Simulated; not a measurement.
Molecular dynamics, with input and output: SiNH₇ClOF (part 1 of 3)

System: SiNH₇ClOF.
Method: RHF/def2-SVP.

It belongs to a series of runs on one base structure; here: dynamics from the highest image of the converged band. Figures and captions count atoms from 1; the log counts them from 0 in places.

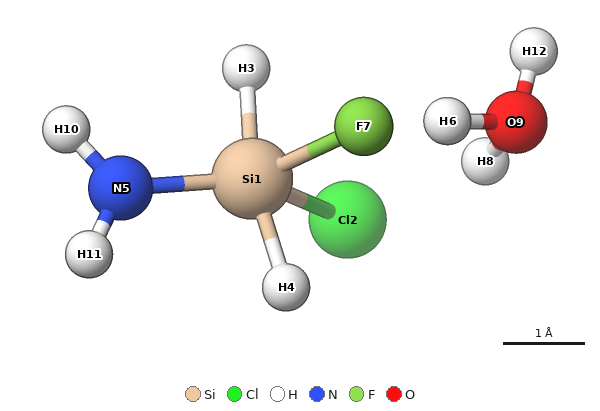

Fig. 1: The starting structure (ball-and-stick view, seen at a tilt; atoms are numbered from 1 in the order of the input). Bond lengths as drawn: Cl–Si 2.40 Å, F–Si 1.87 Å, H–N 1.00 Å, H–O 0.95 to 1.12 Å, H–Si 1.47 to 1.48 Å and N–Si 1.70 Å.

**The input**
```yaml
crystal:
  periodic: [false, false, false]
  atoms:
    - { symbol: Si, position_ang: [-0.668443, -0.178403, 0.386747] }
    - { symbol: Cl, position_ang: [1.206629, -1.657692, 0.661908] }
    - { symbol: H, position_ang: [-0.79894, -0.824094, -0.934312] }
    - { symbol: H, position_ang: [-0.176328, 0.454202, 1.62194] }
    - { symbol: "N", position_ang: [-2.314881, -0.254734, 0.819551] }
    - { symbol: H, position_ang: [1.267536, 1.028608, -0.793572] }
    - { symbol: F, position_ang: [0.123819, 1.242911, -0.527228] }
    - { symbol: H, position_ang: [2.299439, -0.185036, -0.388791] }
    - { symbol: O, position_ang: [2.304972, 0.621349, -0.943652] }
    - { symbol: H, position_ang: [-3.022632, -0.663865, 0.242036] }
    - { symbol: H, position_ang: [-2.667944, 0.066057, 1.699625] }
    - { symbol: H, position_ang: [2.446874, 0.350595, -1.844254] }
basis:
  gaussian: { orbitals: def2-SVP }
hamiltonian:
  xc: hf
md:
  timestep: 0.5
  n_steps: 200
  ensemble: nve
  temperature: 300.0
  initial_velocities: maxwell_boltzmann
  seed: 8351
```

Launched with:
```bash
dft run input.yaml --threads 2 --pin off --max-ram 3072MiB --backend cpu --events-out ev --progress --plain --runs-dir out
```

**What the program printed**
```
Engine: dft, x86_64-unknown-linux-gnu
Functional definition: HF
  exchange = exact_x
  correlation = 0
1170 factors; integrals over basis functions are off by at most 3.7e-4 eV
mean field evaluation 1: about -26687.4655 eV, gradient 4.1e1 eV
mean field evaluation 2: about -26687.5170 eV, gradient 4.1e1 eV
mean field evaluation 4: about -26690.9865 eV, gradient 3.1e0 eV
mean field evaluation 8: about -26691.0218 eV, gradient 1.6e-1 eV
mean field -26691.02193614 eV, -980.8769643286 hartree, gradient 6.4e-5 eV, S^2 0.000000; 0 other end points of the search recorded, 0 dependent functions left out
the calculation of the forces begins
reference -26691.02193614 eV, -980.8769643286 hartree; 31, 31 occupied and 82, 82 virtual orbitals, 1170 factors
md step     0: t =     0.00 fs  T =   300.0 K  F+E_penalty+E_count = -26691.02193614 eV  E_kin = 0.387780 eV  conserved = -26690.63415614 eV  (35 SCF iters)
these checks for a lower state are left out or cut short: starts, cluster_reference, orbital_swaps, neighbouring_geometries, increment
1170 factors; integrals over basis functions are off by at most 3.4e-4 eV
mean field evaluation 16: about -26691.0114 eV, gradient 3.3e-4 eV
mean field -26691.01136486 eV, -980.8765758414 hartree, gradient 5.7e-5 eV, S^2 0.000000; 0 other end points of the search recorded, 0 dependent functions left out
the calculation of the forces begins
reference -26691.01136486 eV, -980.8765758414 hartree; 31, 31 occupied and 82, 82 virtual orbitals, 1170 factors
md step     1: t =     0.50 fs  T =   291.9 K  F+E_penalty+E_count = -26691.01136486 eV  E_kin = 0.377343 eV  conserved = -26690.63402174 eV  (34 SCF iters)
[... from here on the SCF iterations and repeated set-up lines of each step are left out, up to the last step ...]
md step     2: t =     1.00 fs  T =   270.2 K  F+E_penalty+E_count = -26690.98278371 eV  E_kin = 0.349304 eV  conserved = -26690.63347944 eV  (34 SCF iters)
md step     3: t =     1.50 fs  T =   241.5 K  F+E_penalty+E_count = -26690.94491131 eV  E_kin = 0.312134 eV  conserved = -26690.63277682 eV  (34 SCF iters)
md step     4: t =     2.00 fs  T =   213.9 K  F+E_penalty+E_count = -26690.90880724 eV  E_kin = 0.276548 eV  conserved = -26690.63225921 eV  (34 SCF iters)
md step     5: t =     2.50 fs  T =   193.8 K  F+E_penalty+E_count = -26690.88264584 eV  E_kin = 0.250521 eV  conserved = -26690.63212504 eV  (34 SCF iters)
md step     6: t =     3.00 fs  T =   182.9 K  F+E_penalty+E_count = -26690.86870368 eV  E_kin = 0.236397 eV  conserved = -26690.63230686 eV  (34 SCF iters)
md step     7: t =     3.50 fs  T =   179.3 K  F+E_penalty+E_count = -26690.86429082 eV  E_kin = 0.231701 eV  conserved = -26690.63259026 eV  (34 SCF iters)
md step     8: t =     4.00 fs  T =   179.6 K  F+E_penalty+E_count = -26690.86496317 eV  E_kin = 0.232160 eV  conserved = -26690.63280358 eV  (34 SCF iters)
md step     9: t =     4.50 fs  T =   181.3 K  F+E_penalty+E_count = -26690.86723355 eV  E_kin = 0.234342 eV  conserved = -26690.63289185 eV  (34 SCF iters)
md step    10: t =     5.00 fs  T =   183.1 K  F+E_penalty+E_count = -26690.86954026 eV  E_kin = 0.236657 eV  conserved = -26690.63288318 eV  (34 SCF iters)
md step    11: t =     5.50 fs  T =   184.9 K  F+E_penalty+E_count = -26690.87185082 eV  E_kin = 0.239010 eV  conserved = -26690.63284069 eV  (33 SCF iters)
md step    12: t =     6.00 fs  T =   187.1 K  F+E_penalty+E_count = -26690.87463879 eV  E_kin = 0.241802 eV  conserved = -26690.63283646 eV  (34 SCF iters)
md step    13: t =     6.50 fs  T =   189.4 K  F+E_penalty+E_count = -26690.87772627 eV  E_kin = 0.244799 eV  conserved = -26690.63292753 eV  (34 SCF iters)
md step    14: t =     7.00 fs  T =   190.6 K  F+E_penalty+E_count = -26690.87942638 eV  E_kin = 0.246306 eV  conserved = -26690.63312024 eV  (34 SCF iters)
md step    15: t =     7.50 fs  T =   188.1 K  F+E_penalty+E_count = -26690.87653650 eV  E_kin = 0.243197 eV  conserved = -26690.63333960 eV  (35 SCF iters)
md step    16: t =     8.00 fs  T =   179.6 K  F+E_penalty+E_count = -26690.86560191 eV  E_kin = 0.232166 eV  conserved = -26690.63343629 eV  (34 SCF iters)
md step    17: t =     8.50 fs  T =   164.0 K  F+E_penalty+E_count = -26690.84522541 eV  E_kin = 0.211957 eV  conserved = -26690.63326816 eV  (34 SCF iters)
md step    18: t =     9.00 fs  T =   143.4 K  F+E_penalty+E_count = -26690.81816394 eV  E_kin = 0.185341 eV  conserved = -26690.63282344 eV  (34 SCF iters)
md step    19: t =     9.50 fs  T =   123.1 K  F+E_penalty+E_count = -26690.79136217 eV  E_kin = 0.159068 eV  conserved = -26690.63229384 eV  (34 SCF iters)
md step    20: t =    10.00 fs  T =   109.1 K  F+E_penalty+E_count = -26690.77295600 eV  E_kin = 0.140978 eV  conserved = -26690.63197779 eV  (37 SCF iters)
md step    21: t =    10.50 fs  T =   105.0 K  F+E_penalty+E_count = -26690.76779373 eV  E_kin = 0.135749 eV  conserved = -26690.63204511 eV  (26 SCF iters)
md step    22: t =    11.00 fs  T =   110.2 K  F+E_penalty+E_count = -26690.77490427 eV  E_kin = 0.142508 eV  conserved = -26690.63239673 eV  (26 SCF iters)
md step    23: t =    11.50 fs  T =   120.8 K  F+E_penalty+E_count = -26690.78891252 eV  E_kin = 0.156135 eV  conserved = -26690.63277761 eV  (34 SCF iters)
md step    24: t =    12.00 fs  T =   132.2 K  F+E_penalty+E_count = -26690.80383088 eV  E_kin = 0.170835 eV  conserved = -26690.63299562 eV  (34 SCF iters)
md step    25: t =    12.50 fs  T =   141.6 K  F+E_penalty+E_count = -26690.81605686 eV  E_kin = 0.183035 eV  conserved = -26690.63302219 eV  (34 SCF iters)
md step    26: t =    13.00 fs  T =   148.6 K  F+E_penalty+E_count = -26690.82497856 eV  E_kin = 0.192038 eV  conserved = -26690.63294101 eV  (34 SCF iters)
md step    27: t =    13.50 fs  T =   153.9 K  F+E_penalty+E_count = -26690.83178639 eV  E_kin = 0.198928 eV  conserved = -26690.63285887 eV  (34 SCF iters)
md step    28: t =    14.00 fs  T =   158.6 K  F+E_penalty+E_count = -26690.83781986 eV  E_kin = 0.204968 eV  conserved = -26690.63285147 eV  (26 SCF iters)
md step    29: t =    14.50 fs  T =   162.8 K  F+E_penalty+E_count = -26690.84334572 eV  E_kin = 0.210402 eV  conserved = -26690.63294396 eV  (27 SCF iters)
md step    30: t =    15.00 fs  T =   165.6 K  F+E_penalty+E_count = -26690.84711419 eV  E_kin = 0.214005 eV  conserved = -26690.63310888 eV  (26 SCF iters)
md step    31: t =    15.50 fs  T =   165.2 K  F+E_penalty+E_count = -26690.84679342 eV  E_kin = 0.213531 eV  conserved = -26690.63326195 eV  (34 SCF iters)
md step    32: t =    16.00 fs  T =   160.2 K  F+E_penalty+E_count = -26690.84031149 eV  E_kin = 0.207035 eV  conserved = -26690.63327631 eV  (34 SCF iters)
md step    33: t =    16.50 fs  T =   150.7 K  F+E_penalty+E_count = -26690.82781003 eV  E_kin = 0.194766 eV  conserved = -26690.63304412 eV  (34 SCF iters)
md step    34: t =    17.00 fs  T =   139.7 K  F+E_penalty+E_count = -26690.81321566 eV  E_kin = 0.180636 eV  conserved = -26690.63257960 eV  (26 SCF iters)
md step    35: t =    17.50 fs  T =   132.9 K  F+E_penalty+E_count = -26690.80387372 eV  E_kin = 0.171784 eV  conserved = -26690.63208975 eV  (26 SCF iters)
md step    36: t =    18.00 fs  T =   135.7 K  F+E_penalty+E_count = -26690.80731102 eV  E_kin = 0.175420 eV  conserved = -26690.63189136 eV  (26 SCF iters)
md step    37: t =    18.50 fs  T =   150.3 K  F+E_penalty+E_count = -26690.82648812 eV  E_kin = 0.194316 eV  conserved = -26690.63217198 eV  (26 SCF iters)
md step    38: t =    19.00 fs  T =   173.5 K  F+E_penalty+E_count = -26690.85704641 eV  E_kin = 0.224235 eV  conserved = -26690.63281187 eV  (27 SCF iters)
md step    39: t =    19.50 fs  T =   197.7 K  F+E_penalty+E_count = -26690.88908045 eV  E_kin = 0.255607 eV  conserved = -26690.63347390 eV  (34 SCF iters)
md step    40: t =    20.00 fs  T =   215.3 K  F+E_penalty+E_count = -26690.91216921 eV  E_kin = 0.278309 eV  conserved = -26690.63385991 eV  (34 SCF iters)
md step    41: t =    20.50 fs  T =   221.3 K  F+E_penalty+E_count = -26690.91997042 eV  E_kin = 0.286098 eV  conserved = -26690.63387223 eV  (34 SCF iters)
md step    42: t =    21.00 fs  T =   215.3 K  F+E_penalty+E_count = -26690.91189577 eV  E_kin = 0.278303 eV  conserved = -26690.63359228 eV  (34 SCF iters)
md step    43: t =    21.50 fs  T =   200.2 K  F+E_penalty+E_count = -26690.89201510 eV  E_kin = 0.258840 eV  conserved = -26690.63317528 eV  (34 SCF iters)
md step    44: t =    22.00 fs  T =   181.0 K  F+E_penalty+E_count = -26690.86667974 eV  E_kin = 0.233908 eV  conserved = -26690.63277211 eV  (34 SCF iters)
md step    45: t =    22.50 fs  T =   162.2 K  F+E_penalty+E_count = -26690.84212769 eV  E_kin = 0.209636 eV  conserved = -26690.63249217 eV  (36 SCF iters)
md step    46: t =    23.00 fs  T =   147.2 K  F+E_penalty+E_count = -26690.82269770 eV  E_kin = 0.190303 eV  conserved = -26690.63239471 eV  (26 SCF iters)
md step    47: t =    23.50 fs  T =   137.3 K  F+E_penalty+E_count = -26690.80990390 eV  E_kin = 0.177433 eV  conserved = -26690.63247109 eV  (26 SCF iters)
md step    48: t =    24.00 fs  T =   131.5 K  F+E_penalty+E_count = -26690.80262361 eV  E_kin = 0.169992 eV  conserved = -26690.63263169 eV  (26 SCF iters)
md step    49: t =    24.50 fs  T =   128.3 K  F+E_penalty+E_count = -26690.79853628 eV  E_kin = 0.165808 eV  conserved = -26690.63272867 eV  (26 SCF iters)
md step    50: t =    25.00 fs  T =   126.7 K  F+E_penalty+E_count = -26690.79636605 eV  E_kin = 0.163720 eV  conserved = -26690.63264630 eV  (34 SCF iters)
md step    51: t =    25.50 fs  T =   127.7 K  F+E_penalty+E_count = -26690.79752314 eV  E_kin = 0.165103 eV  conserved = -26690.63242020 eV  (26 SCF iters)
md step    52: t =    26.00 fs  T =   134.0 K  F+E_penalty+E_count = -26690.80544498 eV  E_kin = 0.173188 eV  conserved = -26690.63225715 eV  (26 SCF iters)
md step    53: t =    26.50 fs  T =   147.1 K  F+E_penalty+E_count = -26690.82248240 eV  E_kin = 0.190110 eV  conserved = -26690.63237192 eV  (26 SCF iters)
md step    54: t =    27.00 fs  T =   165.6 K  F+E_penalty+E_count = -26690.84677165 eV  E_kin = 0.213997 eV  conserved = -26690.63277484 eV  (34 SCF iters)
md step    55: t =    27.50 fs  T =   184.8 K  F+E_penalty+E_count = -26690.87211271 eV  E_kin = 0.238858 eV  conserved = -26690.63325466 eV  (34 SCF iters)
md step    56: t =    28.00 fs  T =   199.2 K  F+E_penalty+E_count = -26690.89109281 eV  E_kin = 0.257522 eV  conserved = -26690.63357080 eV  (34 SCF iters)
md step    57: t =    28.50 fs  T =   205.1 K  F+E_penalty+E_count = -26690.89874828 eV  E_kin = 0.265127 eV  conserved = -26690.63362110 eV  (34 SCF iters)
md step    58: t =    29.00 fs  T =   201.8 K  F+E_penalty+E_count = -26690.89426325 eV  E_kin = 0.260817 eV  conserved = -26690.63344610 eV  (34 SCF iters)
md step    59: t =    29.50 fs  T =   191.3 K  F+E_penalty+E_count = -26690.88045325 eV  E_kin = 0.247306 eV  conserved = -26690.63314767 eV  (34 SCF iters)
md step    60: t =    30.00 fs  T =   177.4 K  F+E_penalty+E_count = -26690.86218609 eV  E_kin = 0.229363 eV  conserved = -26690.63282347 eV  (34 SCF iters)
md step    61: t =    30.50 fs  T =   164.2 K  F+E_penalty+E_count = -26690.84476135 eV  E_kin = 0.212209 eV  conserved = -26690.63255197 eV  (26 SCF iters)
md step    62: t =    31.00 fs  T =   154.9 K  F+E_penalty+E_count = -26690.83258236 eV  E_kin = 0.200185 eV  conserved = -26690.63239719 eV  (27 SCF iters)
md step    63: t =    31.50 fs  T =   151.4 K  F+E_penalty+E_count = -26690.82813477 eV  E_kin = 0.195738 eV  conserved = -26690.63239725 eV  (27 SCF iters)
md step    64: t =    32.00 fs  T =   153.9 K  F+E_penalty+E_count = -26690.83146123 eV  E_kin = 0.198928 eV  conserved = -26690.63253319 eV  (34 SCF iters)
md step    65: t =    32.50 fs  T =   160.8 K  F+E_penalty+E_count = -26690.84055498 eV  E_kin = 0.207844 eV  conserved = -26690.63271069 eV  (34 SCF iters)
md step    66: t =    33.00 fs  T =   170.2 K  F+E_penalty+E_count = -26690.85283689 eV  E_kin = 0.220031 eV  conserved = -26690.63280597 eV  (34 SCF iters)
md step    67: t =    33.50 fs  T =   181.2 K  F+E_penalty+E_count = -26690.86695145 eV  E_kin = 0.234177 eV  conserved = -26690.63277397 eV  (34 SCF iters)
md step    68: t =    34.00 fs  T =   193.9 K  F+E_penalty+E_count = -26690.88331934 eV  E_kin = 0.250603 eV  conserved = -26690.63271627 eV  (34 SCF iters)
md step    69: t =    34.50 fs  T =   208.7 K  F+E_penalty+E_count = -26690.90258184 eV  E_kin = 0.269788 eV  conserved = -26690.63279395 eV  (35 SCF iters)
md step    70: t =    35.00 fs  T =   224.5 K  F+E_penalty+E_count = -26690.92327409 eV  E_kin = 0.290226 eV  conserved = -26690.63304812 eV  (34 SCF iters)
md step    71: t =    35.50 fs  T =   238.2 K  F+E_penalty+E_count = -26690.94127617 eV  E_kin = 0.307934 eV  conserved = -26690.63334233 eV  (34 SCF iters)
md step    72: t =    36.00 fs  T =   246.3 K  F+E_penalty+E_count = -26690.95184874 eV  E_kin = 0.318355 eV  conserved = -26690.63349377 eV  (34 SCF iters)
md step    73: t =    36.50 fs  T =   246.8 K  F+E_penalty+E_count = -26690.95240322 eV  E_kin = 0.318981 eV  conserved = -26690.63342240 eV  (34 SCF iters)
md step    74: t =    37.00 fs  T =   240.3 K  F+E_penalty+E_count = -26690.94381959 eV  E_kin = 0.310647 eV  conserved = -26690.63317218 eV  (34 SCF iters)
md step    75: t =    37.50 fs  T =   229.8 K  F+E_penalty+E_count = -26690.92985703 eV  E_kin = 0.297009 eV  conserved = -26690.63284851 eV  (34 SCF iters)
md step    76: t =    38.00 fs  T =   218.9 K  F+E_penalty+E_count = -26690.91553634 eV  E_kin = 0.282980 eV  conserved = -26690.63255617 eV  (34 SCF iters)
md step    77: t =    38.50 fs  T =   211.3 K  F+E_penalty+E_count = -26690.90545339 eV  E_kin = 0.273081 eV  conserved = -26690.63237212 eV  (34 SCF iters)
md step    78: t =    39.00 fs  T =   209.0 K  F+E_penalty+E_count = -26690.90251380 eV  E_kin = 0.270178 eV  conserved = -26690.63233586 eV  (26 SCF iters)
md step    79: t =    39.50 fs  T =   212.6 K  F+E_penalty+E_count = -26690.90728926 eV  E_kin = 0.274847 eV  conserved = -26690.63244196 eV  (26 SCF iters)
md step    80: t =    40.00 fs  T =   220.9 K  F+E_penalty+E_count = -26690.91813547 eV  E_kin = 0.285504 eV  conserved = -26690.63263194 eV  (34 SCF iters)
md step    81: t =    40.50 fs  T =   231.6 K  F+E_penalty+E_count = -26690.93215574 eV  E_kin = 0.299352 eV  conserved = -26690.63280422 eV  (35 SCF iters)
md step    82: t =    41.00 fs  T =   242.9 K  F+E_penalty+E_count = -26690.94678817 eV  E_kin = 0.313924 eV  conserved = -26690.63286416 eV  (34 SCF iters)
md step    83: t =    41.50 fs  T =   254.1 K  F+E_penalty+E_count = -26690.96120580 eV  E_kin = 0.328399 eV  conserved = -26690.63280669 eV  (34 SCF iters)
md step    84: t =    42.00 fs  T =   265.8 K  F+E_penalty+E_count = -26690.97631054 eV  E_kin = 0.343550 eV  conserved = -26690.63276034 eV  (34 SCF iters)
md step    85: t =    42.50 fs  T =   278.4 K  F+E_penalty+E_count = -26690.99277385 eV  E_kin = 0.359874 eV  conserved = -26690.63290023 eV  (34 SCF iters)
md step    86: t =    43.00 fs  T =   290.3 K  F+E_penalty+E_count = -26691.00849845 eV  E_kin = 0.375236 eV  conserved = -26690.63326275 eV  (34 SCF iters)
md step    87: t =    43.50 fs  T =   297.5 K  F+E_penalty+E_count = -26691.01817702 eV  E_kin = 0.384521 eV  conserved = -26690.63365585 eV  (34 SCF iters)
md step    88: t =    44.00 fs  T =   295.8 K  F+E_penalty+E_count = -26691.01614179 eV  E_kin = 0.382344 eV  conserved = -26690.63379793 eV  (34 SCF iters)
```

Time and hardware: the run behind this (12 atoms in its input) took 3.9 min on 2 threads of AMD EPYC 7R43 (Zen 3), with a peak memory of 0.25 GiB. The host was shared, so the time is rough. The program was a development build.
